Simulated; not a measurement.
# Work function of 2H-NbSSe under 2H-TaSSe

2H-NbSSe under 2H-TaSSe between vacuum on both sides (r²SCAN-D4, 18 × 18 k-points in the plane). The curve is the electrostatic potential energy of an electron, averaged over planes parallel to the surface; zero is the Fermi level.

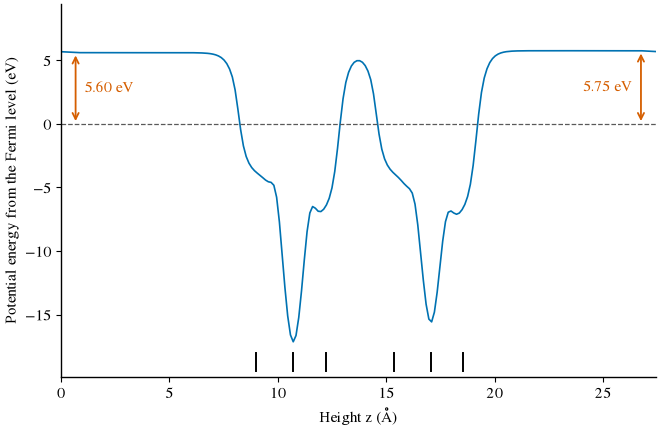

Away from the layers the potential is flat, and its height above the Fermi level is the work function: 5.75 eV on the upper face and 5.60 eV on the lower one. The difference of 0.15 eV is the step that the slab's dipole makes between its two sides. The ticks at the foot mark the six atomic layers, 9.6 Å from the first to the last. Near the atoms the curve depends on how their cores are smoothed; only its flat parts count here. Both sheets share one cell in the plane, so at least one of them is strained.

Values given without a source come from calculations.

Cost of the run (SCF, bands and DOS, r2SCAN-D4, spin-polarised, TaNbSe2S2, 6 atoms, k-mesh 18×18×1, cutoff 500 eV): 2 min of wall time on 4 threads of Intel Xeon Platinum 8488C (Sapphire Rapids), shared host.
